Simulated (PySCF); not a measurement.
**Si4PNH10: NMR shielding calculation**

Si4PNH10, computed with GIAO PBE0/cc-pVDZ NMR shielding, non-relativistic, gas phase (PySCF 2.14.0).

The geometry comes from this level: GFN2-xTB. Figures and captions count atoms from 1; the log counts them from 0 in places.

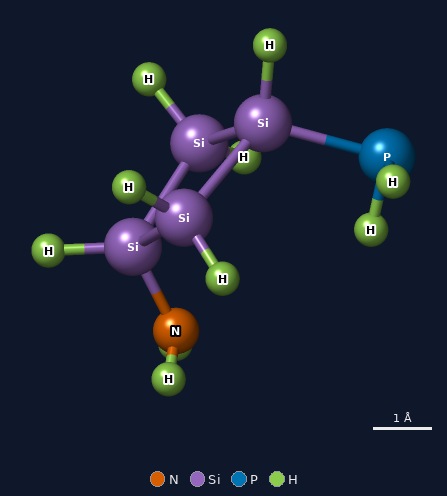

**Figure 1.** The input geometry (ball-and-stick view, seen at a tilt). Bond lengths as drawn: H–N 1.01 Å, H–P 1.38 Å, H–Si 1.47 to 1.48 Å, N–Si 1.73 Å, P–Si 2.25 Å and Si–Si 2.36 to 2.39 Å.

### Input file
```
{"job": {"kind": "nmr", "xc": "PBE0", "basis": "cc-pVDZ", "pop": false}, "charge": 0, "multiplicity": 1}
N     -2.154679    -1.173741    -0.312732
Si    -1.629898     0.281258     0.469454
Si     0.305696    -0.250519     1.712207
Si     1.617334     0.766786    -0.002436
P      2.721662    -0.701046    -1.301448
Si    -0.359289     1.518876    -1.084550
H     -2.427327    -1.964207     0.249986
H     -2.769397    -1.109687    -1.108871
H     -2.742427     0.948548     1.183414
H      0.582909    -1.660841     2.029960
H      0.413933     0.397887     3.027186
H      2.704200     1.712284     0.329083
H      3.208956    -1.452503    -0.251802
H      1.630747    -1.532999    -1.452728
H     -0.550553     1.257635    -2.517590
H     -0.559466     2.971214    -0.980544
```

The first line tells a small driver script what to run in PySCF; the rest is the geometry in Å.

Launched with:
```bash
OMP_NUM_THREADS=1 python <driver script> task.json out
```

### What the program printed
```
coarse grid: 15384 points
cycle   1  E = -1559.3554171807  dE =  2.811e-01  |g| = 4.102e-01  |ddm| = 6.906e+00
cycle   2  E = -1559.3189243706  dE =  3.649e-02  |g| = 5.688e-01  |ddm| = 1.537e+00
cycle   3  E = -1559.3942567683  dE = -7.533e-02  |g| = 4.241e-02  |ddm| = 8.876e-01
cycle   4  E = -1559.3947934048  dE = -5.366e-04  |g| = 1.195e-02  |ddm| = 1.194e-01
cycle   5  E = -1559.3948485753  dE = -5.517e-05  |g| = 2.949e-03  |ddm| = 3.644e-02
cycle   6  E = -1559.3948517012  dE = -3.126e-06  |g| = 8.149e-04  |ddm| = 7.910e-03
final grid: 124344 points
cycle   7  E = -1559.4204335805  dE = -7.797e-06  |g| = 5.458e-03  |ddm| = 3.964e-02
cycle   8  E = -1559.4204270585  dE =  6.522e-06  |g| = 7.738e-03  |ddm| = 1.988e-02
cycle   9  E = -1559.4204403970  dE = -1.334e-05  |g| = 3.686e-04  |ddm| = 1.152e-02
cycle  10  E = -1559.4204404452  dE = -4.821e-08  |g| = 9.367e-05  |ddm| = 1.145e-03
cycle  11  E = -1559.4204404488  dE = -3.589e-09  |g| = 2.351e-05  |ddm| = 2.529e-04
cycle  12  E = -1559.4204404490  dE = -2.142e-10  |g| = 8.946e-06  |ddm| = 7.340e-05
```

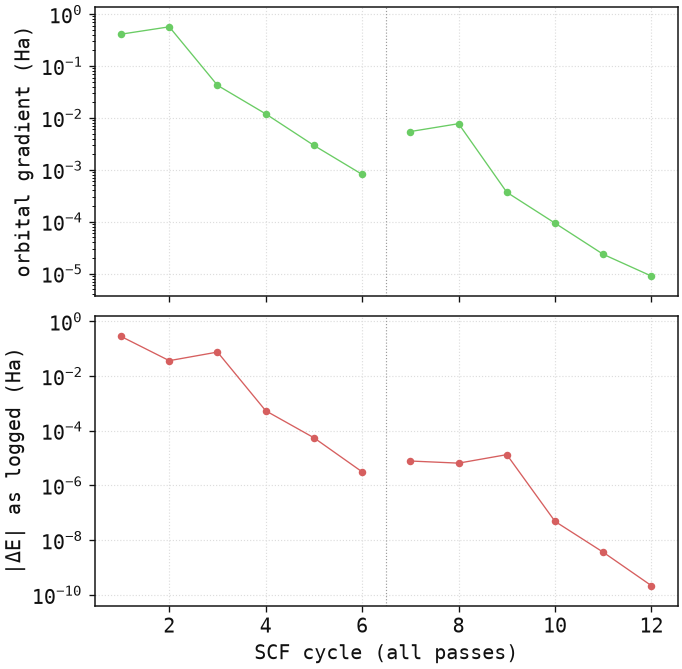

**Figure 2.** Convergence of the self-consistent field: orbital gradient and size of the energy change against the SCF cycle. The dotted line marks the change from a coarse to the final integration grid. The first 6 cycles use a coarse grid, the final grid takes over at cycle 7, and the field converges after 12 cycles in all.

```
converged SCF energy = -1559.4204404490

GIAO shielding tensors (ppm)
atom      isotropic    diamagn.    paramagn.     s11        s22        s33       span
  0 N      275.855     305.049     -29.194    233.588    266.937    327.040     93.451
  1 Si     432.206     883.093    -450.887    393.044    430.168    473.407     80.363
  2 Si     484.774     884.090    -399.316    450.813    472.532    530.977     80.164
  3 Si     474.157     883.859    -409.702    436.407    463.248    522.816     86.409
  4 P      648.234     967.983    -319.749    591.626    638.341    714.734    123.108
  5 Si     491.750     883.714    -391.964    458.050    482.045    535.156     77.106
  6 H       32.033      29.906       2.127     23.790     28.808     43.502     19.712
  7 H       32.038      29.699       2.338     23.788     28.807     43.518     19.730
  8 H       25.423      29.156      -3.733     21.141     24.026     31.103      9.961
  9 H       27.716      30.870      -3.154     24.543     25.569     33.036      8.493
 10 H       27.558      30.072      -2.514     24.545     25.059     33.070      8.525
 11 H       26.766      29.430      -2.663     23.174     24.888     32.236      9.062
 12 H       30.599      31.104      -0.505     25.200     27.780     38.818     13.618
 13 H       30.487      32.760      -2.273     25.272     29.385     36.803     11.531
 14 H       27.724      30.209      -2.485     24.444     25.352     33.376      8.932
 15 H       27.643      29.740      -2.098     24.535     25.189     33.204      8.669
```

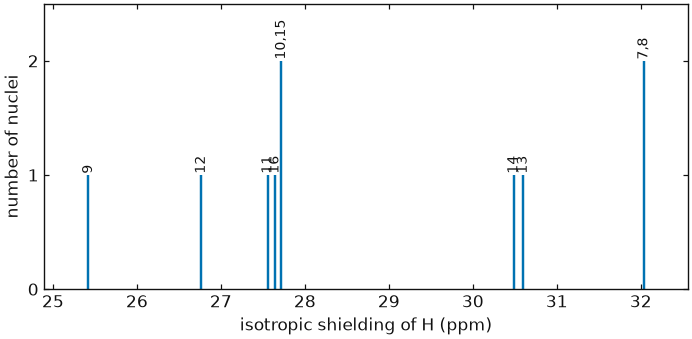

**Figure 3.** Isotropic shieldings of the hydrogen nuclei in this fixed geometry, labelled by atom number; shielding grows to the right, so chemical shift grows to the left. The least shielded is H9 (25.4 ppm), the most shielded H8 (32.0 ppm).

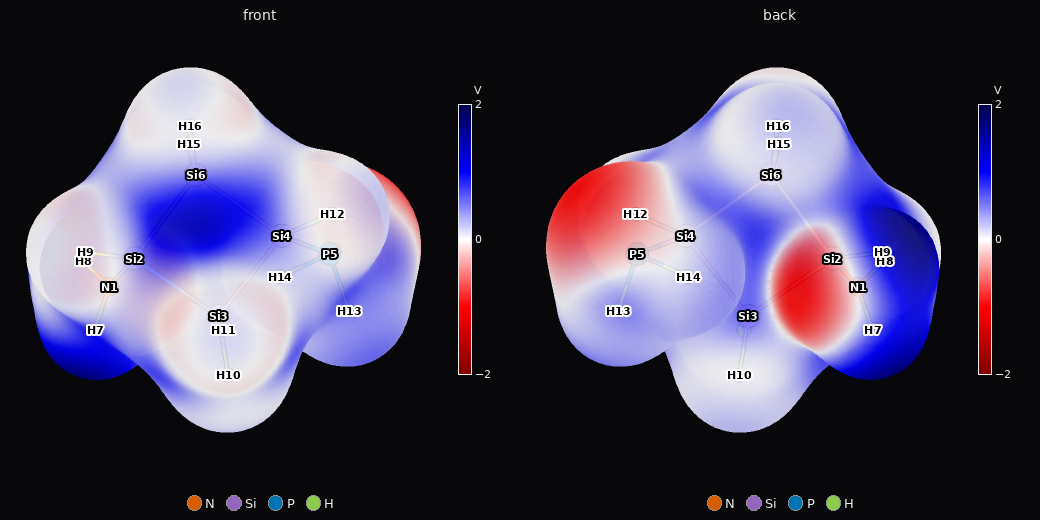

**Figure 4.** The molecular electrostatic potential painted on the density surface at 0.002 e/bohr³, seen face on and from behind; the colour scale runs from red (negative) to blue (positive). Its dipole moment is 2.20 D.

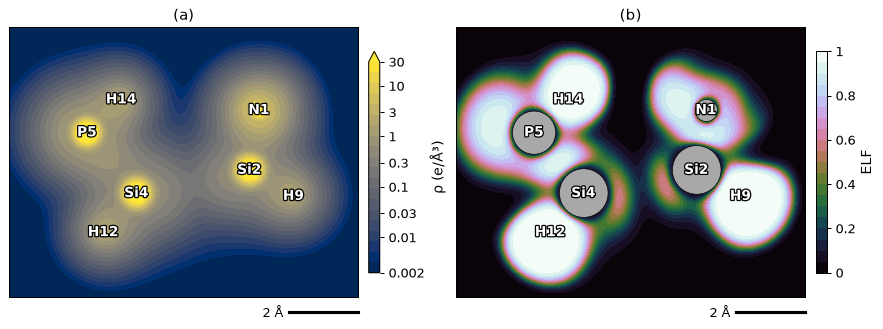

**Figure 5.** (a) total electron density; (b) ELF on the plane of atoms P5, Si4 and H12. Grey discs, where drawn, cover atomic cores. The section cuts through N, Si, P and H sites. Si–N (1.73 Å): ρ is about 1 e/Å³ halfway; the ELF peaks at about 0.90 between the atoms, which marks a polar covalent bond. P–H (1.38 Å): ρ is about 1.1 e/Å³ halfway; the ELF climbs to about 1 towards the hydrogen, as it does in any bond to H.

### Key numbers

- outcome: converged
- total energy: −1559.420440 hartree
- HOMO: −6.73 eV
- LUMO: −1.28 eV
- dipole moment: 2.20 D
- isotropic shielding, N: 275.9 ppm
- isotropic shielding, Si: 432.2 to 491.8 ppm
- isotropic shielding, P: 648.2 ppm
- isotropic shielding, H: 25.4 to 32.0 ppm
- hardware: 1 CPU thread, shared host
- wall time: 48 s
- peak memory: 0.78 GiB

Settings chosen away from the usual ones: PBE0/cc-pVDZ.

Hardware used: one thread of Arm Neoverse N1. The machine was shared with other jobs.
